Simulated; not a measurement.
**Single-point calculation, with input and output: BrF5**

The run: single-point calculation of BrF5 (P6/mmm, 6 atoms in the cell). Method and program: DFT PBE, scalar-relativistic, plane waves, PAW, spin-polarised.

The structure was made by swapping elements on the sites of another compound; it need not be a known phase. It belongs to a series of runs on one base structure; here: SrCu5 type (P6/mmm, No. 191). Figures and captions count atoms from 1; the log counts them from 0 in places.

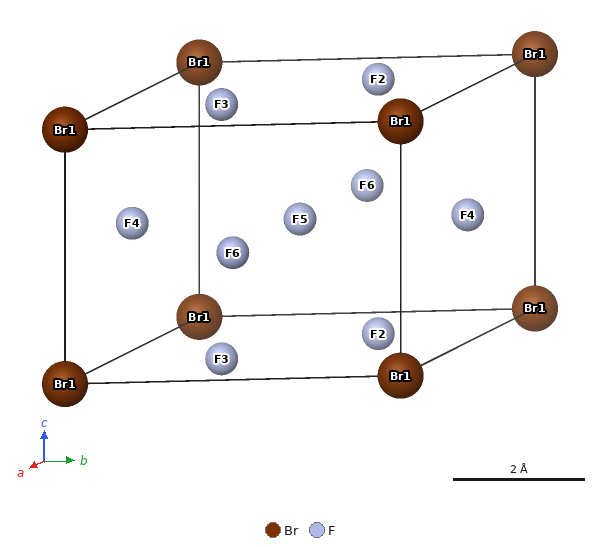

*The structure as given in the input (ball-and-stick view of the cell of the calculation, seen slightly off an axis; atoms are numbered from 1 in the order of the input).*

Results in brief

| quantity | value |
| --- | --- |
| outcome | converged |
| space group (tolerance 0.01 Å) | P6/mmm (191) |
| electrons treated | 42 |
| free energy | −6807.8581 eV |
| Fermi energy | −0.643 eV |
| gap on the k-point mesh | none (metallic) |
| net moment of the cell | 6.00 μB |
| integrated absolute moment | 6.06 μB |
| pressure | −3.68 GPa |
| largest force (length of the vector) | under 0.001 eV/Å |
| hardware | 1 thread of Arm Neoverse V2, 24 GiB of memory available, shared host |
| wall time | 9.7 s |
| peak memory | 0.37 GiB |

The input
```yaml
crystal:
  lattice:
    - [5.163429832, 0.0, 0.0]
    - [-2.5817149159, 4.4716614051, 0.0]
    - [0.0, 0.0, 3.9827404777]
  atoms:
    - { symbol: Br, position: [0.0, 0.0, 0.0] }
    - { symbol: F, position: [0.3333333333, 0.6666666667, 0.0], spin: 1.0 }
    - { symbol: F, position: [0.6666666667, 0.3333333333, 0.0], spin: 1.0 }
    - { symbol: F, position: [0.5, 0.0, 0.5], spin: 1.0 }
    - { symbol: F, position: [0.5, 0.5, 0.5], spin: 1.0 }
    - { symbol: F, position: [0.0, 0.5, 0.5], spin: 1.0 }
basis:
  ecutwfc: 420
kpoints:
  mp_grid: { grid: [6, 6, 4] }
hamiltonian:
  xc: pbe
scf:
  occupations: { method: gaussian, width: 0.1 }
  lower_state_search: "off"
output:
  forces: true
  stress: true
  eigenvalues: true
  populations: true
magnetization:
  spin_polarized: true
```

Launch command:
```bash
dft run input.yaml --threads 1 --pin off --max-ram 2560MiB --backend cpu --events-out ev --progress --plain --runs-dir out
```

Log
```
Engine: dft, aarch64-unknown-linux-gnu
Pseudopotentials: kind: paw
Pseudopotential: Br, paw, valence charge 7, recommended cutoff 420 eV (normal), Br.paw
Pseudopotential: F, paw, valence charge 7, recommended cutoff 420 eV (normal), F.paw
Functional definition: PBE
  parameter kappa = 0.804
  parameter beta = 0.06672455060314922
  exchange = pbe_x(kappa = kappa, mu = beta*pi^2/3)
  correlation = pbe_c(beta = beta)
Crystal: 6 atoms, lattice volume = 91.958 Å³
Basis set: ecut = 420 eV, 1783 PW (Γ), exchange–correlation on 72×72×54 points (8 copies of the dense FFT grid, shifted against one another)
Bands: 30, of which v1, the nominal top of the filled ones, is band 21 counted from 1 (20 counted from 0)
Symmetry: 24 space group operations
Space group: P6/mmm (ITA 191), of the structure as read, at distance tolerance 4.5e-5 Å
Magnetic group: BNS 191.233 (UNI 1463), of the structure as read, at distance tolerance 4.5e-5 Å
k-points: 21 of 144
Non-local potential: Br, projectors of the file, l = 0: 2, l = 1: 2, l = 2: 2
Non-local potential: F, projectors of the file, l = 0: 2, l = 1: 2, l = 2: 1
PAW form: soft (Blöchl's): semilocal exchange-correlation on the pseudo side does not see the compensation charge
PAW one-centre angular grid: Br, 110 points (default); XC on 64 Gauss nodes
PAW one-centre angular grid: F, 110 points (default); XC on 64 Gauss nodes
Starting moments: Σ|m| = 5 μB on 5 of 6 sites
Initial wavefunctions: pseudopotential atomic-orbital guess
Functional: x = pbe(κ = 0.804, μ = 0.2195149727645171), c = pbe(β = 0.06672455060314922)
SCF iter   1: F=—  HF=-6807.226239 eV  |F-HF|=—  |Δ(HF+E_count)|=         —  Δρ=4.89e-2 (↑1.95e-2 ↓4.89e-2)  dr2=1.40e0  dr2_m=5.80e-1  M=5.354 μB ∫|m|=5.384 μB  β_m=0.30  ethr=3.10e-3  ⟨swp⟩=8.2  Hψ=5509  notcnv=0
preconditioner: auto → Kerker (q_TF=auto, 2.394 Å⁻¹)  [metal: Δε(μ)=0.018 eV  Ē_g=15.678 eV  σ=0.100 eV  W_gap=0.10  n_scr=20 (ndim 8)  ℏωp=25.1 eV  f_vac=0.012  D(μ)=12.16/eV (n_scr^D=180)]
spin=Collinear: Kerker preconditioning applied to the charge; magnetization (m = ρ↑ − ρ↓) channel mixes plain (no charge-response kernel on spin).
SCF iter   2: F=—  HF=-6807.343609 eV  |F-HF|=—  |Δ(HF+E_count)|=   1.17e-1  Δρ=4.36e-2 (↑8.26e-3 ↓4.36e-2)  dr2=1.57e0  dr2_m=5.31e-1  M=4.851 μB ∫|m|=4.901 μB  β_m=0.30  ethr=3.10e-3  ⟨swp⟩=2.0  Hψ=1806  notcnv=0  defer=86
SCF iter   3: F=—  HF=-6807.476181 eV  |F-HF|=—  |Δ(HF+E_count)|=   1.33e-1  Δρ=3.48e-2 (↑1.75e-2 ↓3.48e-2)  dr2=2.39e-1  dr2_m=4.46e-1  M=5.959 μB ∫|m|=5.994 μB  β_m=0.30  ethr=3.10e-3  ⟨swp⟩=1.6  Hψ=1246  notcnv=0  defer=85
SCF iter   4: F=—  HF=-6807.642928 eV  |F-HF|=—  |Δ(HF+E_count)|=   1.67e-1  Δρ=2.81e-2 (↑1.33e-2 ↓2.81e-2)  dr2=2.79e-1  dr2_m=3.08e-1  M=6.000 μB ∫|m|=6.043 μB  β_m=0.30  ethr=5.68e-4  ⟨swp⟩=2.0  Hψ=1570  notcnv=0  defer=96
SCF iter   5: F=—  HF=-6807.727919 eV  |F-HF|=—  |Δ(HF+E_count)|=   8.50e-2  Δρ=1.47e-2 (↑1.27e-2 ↓1.47e-2)  dr2=9.61e-2  dr2_m=1.48e-1  M=6.000 μB ∫|m|=6.048 μB  β_m=0.30  ethr=5.68e-4  ⟨swp⟩=1.7  Hψ=1555  notcnv=0  defer=95
SCF iter   6: F=—  HF=-6807.790537 eV  |F-HF|=—  |Δ(HF+E_count)|=   6.26e-2  Δρ=1.25e-2 (↑9.19e-3 ↓1.25e-2)  dr2=1.19e-1  dr2_m=9.00e-2  M=6.000 μB ∫|m|=6.053 μB  β_m=0.30  ethr=2.29e-4  ⟨swp⟩=1.0  Hψ=1436  notcnv=0  defer=95
SCF iter   7: F=—  HF=-6807.851634 eV  |F-HF|=—  |Δ(HF+E_count)|=   6.11e-2  Δρ=1.79e-2 (↑8.99e-3 ↓1.79e-2)  dr2=5.04e-1  dr2_m=8.16e-2  M=6.000 μB ∫|m|=6.052 μB  β_m=1.00  ethr=2.29e-4  ⟨swp⟩=2.4  Hψ=1958  notcnv=0  defer=95
SCF iter   8: F=—  HF=-6807.818129 eV  |F-HF|=—  |Δ(HF+E_count)|=   3.35e-2  Δρ=7.55e-3 (↑7.55e-3 ↓4.49e-3)  dr2=1.15e-1  dr2_m=1.33e-2  M=6.000 μB ∫|m|=6.062 μB  β_m=0.30  ethr=2.29e-4  ⟨swp⟩=2.3  Hψ=2194  notcnv=0  defer=99
SCF iter   9: F=—  HF=-6807.836219 eV  |F-HF|=—  |Δ(HF+E_count)|=   1.81e-2  Δρ=7.06e-3 (↑7.06e-3 ↓5.11e-3)  dr2=1.56e-1  dr2_m=6.49e-3  M=6.000 μB ∫|m|=6.063 μB  β_m=1.00  ethr=2.29e-4  ⟨swp⟩=1.0  Hψ=1236  notcnv=0  defer=101
SCF iter  10: F=—  HF=-6807.887540 eV  |F-HF|=—  |Δ(HF+E_count)|=   5.13e-2  Δρ=1.77e-2 (↑1.00e-2 ↓1.77e-2)  dr2=2.99e-1  dr2_m=3.92e-2  M=6.000 μB ∫|m|=6.068 μB  β_m=0.30  ethr=2.29e-4  ⟨swp⟩=2.0  Hψ=2102  notcnv=0  defer=101
SCF iter  11: F=—  HF=-6807.849818 eV  |F-HF|=—  |Δ(HF+E_count)|=   3.77e-2  Δρ=1.07e-2 (↑3.47e-3 ↓1.07e-2)  dr2=8.53e-2  dr2_m=3.83e-2  M=6.000 μB ∫|m|=6.068 μB  β_m=0.30  ethr=2.29e-4  ⟨swp⟩=2.3  Hψ=2265  notcnv=0  defer=101
SCF iter  12: F=—  HF=-6807.852462 eV  |F-HF|=—  |Δ(HF+E_count)|=   2.64e-3  Δρ=4.75e-3 (↑2.40e-3 ↓4.75e-3)  dr2=7.94e-3  dr2_m=1.06e-2  M=6.000 μB ∫|m|=6.067 μB  β_m=1.00  ethr=2.03e-4  ⟨swp⟩=1.0  Hψ=1373  notcnv=0  defer=99
SCF iter  13: F=—  HF=-6807.865797 eV  |F-HF|=—  |Δ(HF+E_count)|=   1.33e-2  Δρ=7.94e-3 (↑1.16e-3 ↓7.94e-3)  dr2=1.24e-1  dr2_m=1.00e-2  M=6.000 μB ∫|m|=6.070 μB  β_m=0.30  ethr=1.89e-5  ⟨swp⟩=1.7  Hψ=1548  notcnv=0  defer=99
SCF iter  14: F=—  HF=-6807.866611 eV  |F-HF|=—  |Δ(HF+E_count)|=   8.14e-4  Δρ=7.67e-3 (↑2.07e-3 ↓7.67e-3)  dr2=1.31e-1  dr2_m=6.75e-3  M=6.000 μB ∫|m|=6.069 μB  β_m=0.30  ethr=1.89e-5  ⟨swp⟩=1.0  Hψ=1211  notcnv=0  defer=100
Mixer restart at iter 14: flushing history
spin-set hold released at iteration 14 (site moments contracting): the magnetisation degrees of freedom join the quasi-Newton model from the next iteration; the mixer history was flushed
SCF iter  15: F=—  HF=-6807.857123 eV  |F-HF|=—  |Δ(HF+E_count)|=   9.49e-3  Δρ=3.83e-3 (↑1.49e-3 ↓3.83e-3)  dr2=7.36e-3  dr2_m=4.26e-3  M=6.000 μB ∫|m|=6.066 μB  β_m=0.28  ethr=1.89e-5  ⟨swp⟩=2.0  Hψ=1915  notcnv=0  defer=100
SCF iter  16: F=—  HF=-6807.857206 eV  |F-HF|=—  |Δ(HF+E_count)|=   8.33e-5  Δρ=1.96e-3 (↑1.19e-3 ↓1.96e-3)  dr2=1.75e-3  dr2_m=1.46e-3  M=6.000 μB ∫|m|=6.066 μB  β_m=0.35  ethr=1.75e-5  ⟨swp⟩=1.0  Hψ=1257  notcnv=0  defer=100
SCF iter  17: F=—  HF=-6807.857642 eV  |F-HF|=—  |Δ(HF+E_count)|=   4.36e-4  Δρ=1.93e-3 (↑8.48e-4 ↓1.93e-3)  dr2=1.31e-3  dr2_m=1.35e-3  M=6.000 μB ∫|m|=6.066 μB  β_m=0.55  ethr=4.17e-6  ⟨swp⟩=1.5  Hψ=1487  notcnv=0  defer=100
SCF iter  18: F=—  HF=-6807.858312 eV  |F-HF|=—  |Δ(HF+E_count)|=   6.70e-4  Δρ=9.79e-4 (↑1.68e-4 ↓9.79e-4)  dr2=9.17e-4  dr2_m=2.65e-4  M=6.000 μB ∫|m|=6.067 μB  β_m=0.73  ethr=3.11e-6  ⟨swp⟩=2.4  Hψ=1820  notcnv=0  defer=100
SCF iter  19: F=—  HF=-6807.858316 eV  |F-HF|=—  |Δ(HF+E_count)|=   3.29e-6  Δρ=1.46e-4 (↑3.24e-5 ↓1.46e-4)  dr2=1.96e-5  dr2_m=4.80e-6  M=6.000 μB ∫|m|=6.067 μB  β_m=0.86  ethr=2.18e-6  ⟨swp⟩=1.3  Hψ=1277  notcnv=0  defer=100
SCF iter  20: F=—  HF=-6807.858150 eV  |F-HF|=—  |Δ(HF+E_count)|=   1.66e-4  Δρ=3.08e-5 (↑1.30e-5 ↓3.08e-5)  dr2=1.06e-6  dr2_m=1.79e-7  M=6.000 μB ∫|m|=6.067 μB  β_m=0.89  ethr=4.68e-8  ⟨swp⟩=2.0  Hψ=1812  notcnv=0  defer=100
SCF iter  21: F=—  HF=-6807.858150 eV  |F-HF|=—  |Δ(HF+E_count)|=   3.07e-7  Δρ=3.49e-5 (↑4.56e-6 ↓3.49e-5)  dr2=1.65e-6  dr2_m=2.68e-7  M=6.000 μB ∫|m|=6.067 μB  β_m=0.89  ethr=2.53e-9  ⟨swp⟩=2.4  Hψ=1840  notcnv=0  defer=100
SCF iter  22: F=-6807.858150 eV  HF=-6807.858150 eV  |F-HF|=2.73e-8  |Δ(HF+E_count)|=   2.71e-8  Δρ=7.06e-6 (↑1.53e-6 ↓7.06e-6)  dr2=5.57e-8  dr2_m=1.11e-8  M=6.000 μB ∫|m|=6.067 μB  ethr=2.38e-10  ⟨swp⟩=9.4  Hψ=5576  notcnv=0
SCF 1 converged in 22 iterations: F = -6807.858150 eV  dr2 = 5.57e-8
  greatest PAW one-centre occupation: 0.943 electrons in one spin orbital (limit 2), on the F atom at site 2 (counted from 0), in its partial waves of l = 0
```

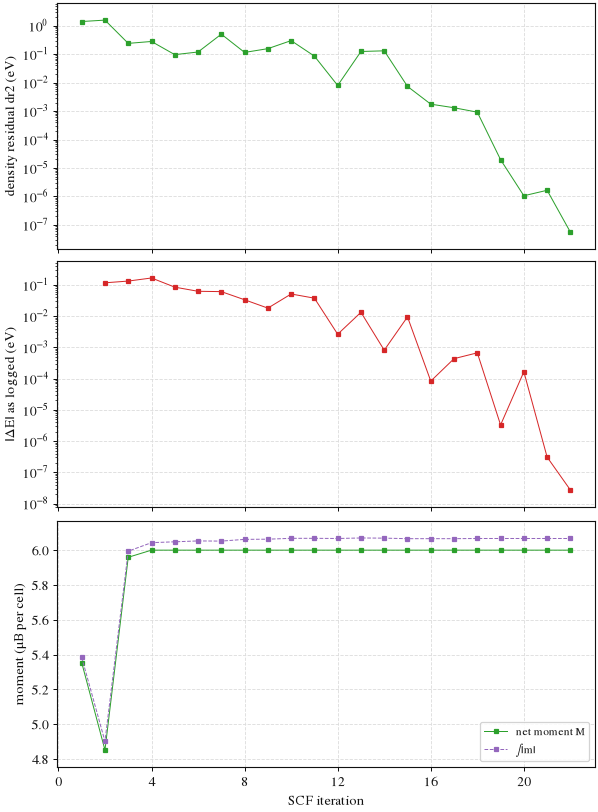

*Convergence of the self-consistent field: density residual dr2, size of the energy change and magnetic moment against the SCF iteration.*

The residual falls unevenly and jumps up by a factor of two or more 2 times on the way down. The net moment goes from 5.4 to 6.0 μB per cell.

```
SCF converged after 22 iterations
Magnetization: 6.0000 μB (24.0000 up, 18.0000 down)
Absolute magnetization: 6.0600 μB (∫|ρ↑−ρ↓|, with the PAW one-centre terms)
Spin contamination: 0.0121 ħ² per cell (⟨S²⟩ above its minimum at these occupations)
Per-site moments (μB) at R_I (Å): [(1.4883600212447392, 1.2297068864121816), (0.853641706156722, 1.0260647140644759), (0.853641706156722, 1.0260647140644759), (0.868645756505301, 1.026064714064476), (0.8686457565053014, 1.026064714064476), (0.8686457565053018, 1.0260647140644759)]
Free energy (F): -6807.858150 eV
Harris-Foulkes:  -6807.858150 eV  (|F-HF|=2.73e-8)
Internal energy: -6807.828623 eV  (E = F + TS)
E sigma→0 (E₀):  -6807.843386 eV
Entropy (-TS):   -0.029527 eV (-4.921 meV/atom)
Fermi energy:    -0.642776 eV
--- Per-component energies (eV) ---
  E_band       = -313.503165
  E_kinetic    = 1127.832847
  E_local      = -3255.927232  (includes V_loc(G=0)·N_el)
  E_nonlocal   = 440.412167
  E_hartree    = 1150.851865
  E_xc         = -647.212724
  E_vxc        = -593.412446  (∫ρ·V_xc dr)
  E_paw        = -3243.015500  (= ΣΔE_a)
  E_vpaw       = -334.127823  (= ΣTr[D̂ρ^β])
  E_aug_tail   = 0.010000  (compensation charges beyond the density's cutoff)
  E_ewald      = -2380.780046
  E_smearing   = -0.029527  (= −TS)
  E_closure    = 0.000000  (closes the sum)
  Σ components = -6807.858150   (vs F -6807.858150, Δ=0.00e0)
--- Forces (eV/Å), atoms counted from 1 ---
  atom   1  Br     0.00000000    -0.00000000     0.00000000
  atom   2  F     -0.00000000    -0.00000000    -0.00000000
  atom   3  F      0.00000000     0.00000000     0.00000000
  atom   4  F      0.00000000     0.00000000    -0.00000000
  atom   5  F      0.00000000    -0.00000000    -0.00000000
  atom   6  F      0.00000000     0.00000000     0.00000000
  max |Σ_I F_I| component: 4.34e-19 eV/Å
--- Stress (GPa, compression-positive) ---
       -4.299842       0.000000       0.000000
       -0.000000      -4.299842      -0.000000
        0.000000      -0.000000      -2.446035
  P = ⅓ Tr σ = -3.6819 GPa (-36.819 kbar)
--- Band table (eV; the first three rows and the last of 42) ---
  k-point 0 ↑: bands = ["-22.5412", "-21.7298", "-21.5787", "-21.5787", "-21.4135", "-15.2828", "-4.8135", "-4.6677", "-4.2658", "-4.2658", "-3.3505", "-3.1485", "-3.1485", "-2.7916", "-2.7916", "-2.5889", "-2.5889", "-2.3327", "-2.3327", "-1.9627", "-1.7455", "-1.5051", "-1.3746", "-1.3746", "8.5870", "10.5367", "12.1606", "12.1606", "13.1011", "13.1011"]
  k-point 1 ↑: bands = ["-22.3941", "-21.7239", "-21.5861", "-21.5745", "-21.5745", "-15.2515", "-5.1273", "-4.4171", "-4.0267", "-4.0267", "-3.7436", "-3.7436", "-2.8199", "-2.8014", "-2.8014", "-2.3145", "-2.3145", "-2.3143", "-2.1644", "-2.1644", "-2.1320", "-1.7421", "-1.4711", "-1.4711", "10.0293", "11.3243", "12.3156", "12.3156", "12.4966", "12.4966"]
  k-point 2 ↑: bands = ["-22.1002", "-21.9055", "-21.7180", "-21.5702", "-21.5702", "-15.2194", "-5.4343", "-4.0410", "-4.0410", "-3.5472", "-3.4439", "-3.4439", "-3.4039", "-3.4039", "-3.2176", "-2.6107", "-2.4403", "-2.2317", "-2.2317", "-1.8344", "-1.8344", "-1.7381", "-1.5855", "-1.5855", "11.4768", "11.7963", "11.7963", "12.6320", "12.9578", "12.9578"]
  k-point 20 ↓: bands = ["-20.2518", "-20.2518", "-20.2497", "-20.2497", "-19.9565", "-13.6423", "-2.9407", "-2.9407", "-2.8747", "-2.8507", "-2.5976", "-2.5976", "-1.4584", "-1.4584", "-1.2635", "-0.7656", "-0.7656", "-0.6161", "-0.4328", "-0.3782", "-0.2190", "-0.2190", "-0.0942", "-0.0942", "11.4395", "11.4395", "13.2173", "13.2173", "14.1998", "14.6243"]
--- Löwdin populations: 6 sites ---
  site symbol       q [e]    m [muB]
     0     Br      6.2728     1.7003
     1      F      7.1478     0.8484
     2      F      7.1478     0.8484
     3      F      7.1296     0.8674
     4      F      7.1296     0.8674
     5      F      7.1296     0.8674
  spilling = 0.001017 (of n_electrons = 42.000000)
```

File populations.tsv
```
# site	symbol	l	j	q_up	q_dn
# orbitals = lowdin
# n_electrons = 42.000000
# spilling = 0.001017
0	Br	0_4S	-	0.999253	0.999103
0	Br	1_4P	-	2.987283	1.287141
1	F	0_2S	-	0.999943	0.998757
1	F	1_2P	-	2.998142	2.150941
2	F	0_2S	-	0.999943	0.998757
2	F	1_2P	-	2.998142	2.150941
3	F	0_2S	-	0.999943	0.999476
3	F	1_2P	-	2.998587	2.131635
4	F	0_2S	-	0.999943	0.999476
4	F	1_2P	-	2.998587	2.131635
5	F	0_2S	-	0.999943	0.999476
5	F	1_2P	-	2.998587	2.131635
```

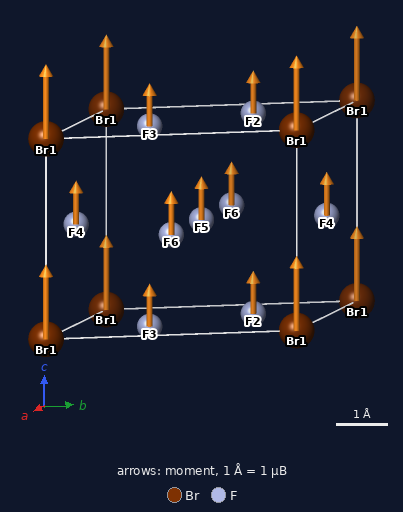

*Magnetic moments of the sites as orange arrows (ball-and-stick view of the cell of the calculation, seen slightly off an axis; atoms are numbered from 1 in the order of the input); small moments hardly show. The run is collinear, so the axis drawn is arbitrary.*

Site moments: Br1 (1.49 μB); F4, F5, F6 (0.87 μB); F2, F3 (0.85 μB). They are counted near the atoms and needn't add up to the moment of the cell.

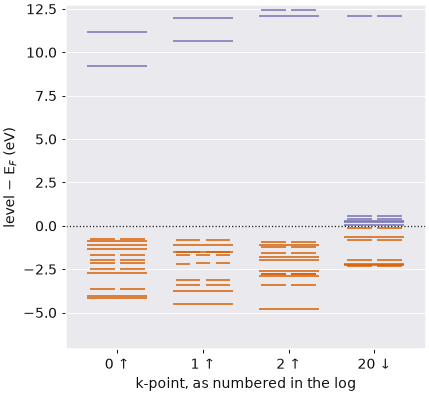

*Kohn–Sham levels near the Fermi level (dotted) at the few k-points that the log prints; levels within 0.02 eV of each other stand side by side.*

The system is metallic on the full mesh.
